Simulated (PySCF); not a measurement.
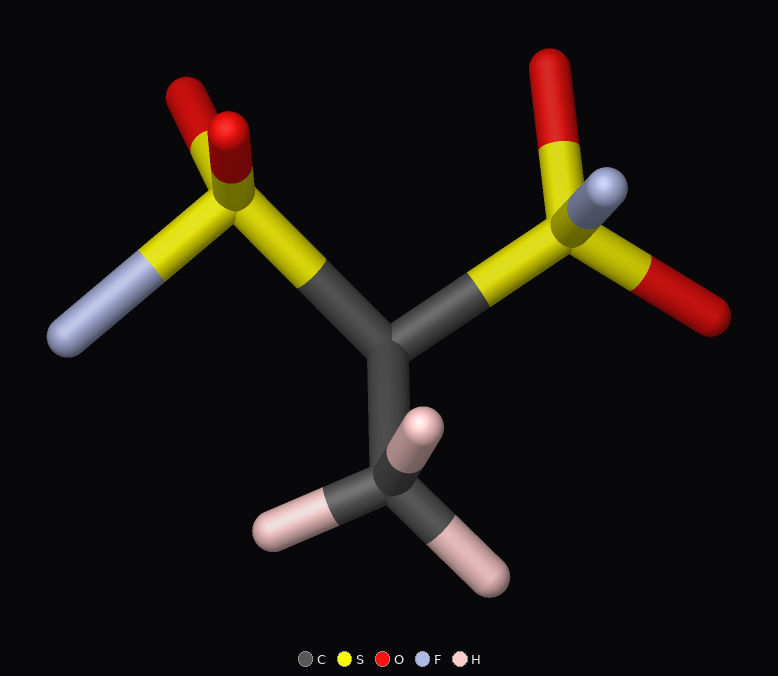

The species has charge −1 and is a spin singlet. Geometry: a frame of a GFN2-xTB molecular-dynamics simulation, not a minimum. Level of theory: PBE0/pcSseg-1, gas phase (PySCF 2.14.0).

> Estimate the HOMO energy (Kohn–Sham orbital).

−2.91 eV.

Run time: the PBE0/pcSseg-1 NMR shielding run behind this (13 atoms in its input) took 81 s of wall time on one thread (processor not recorded).
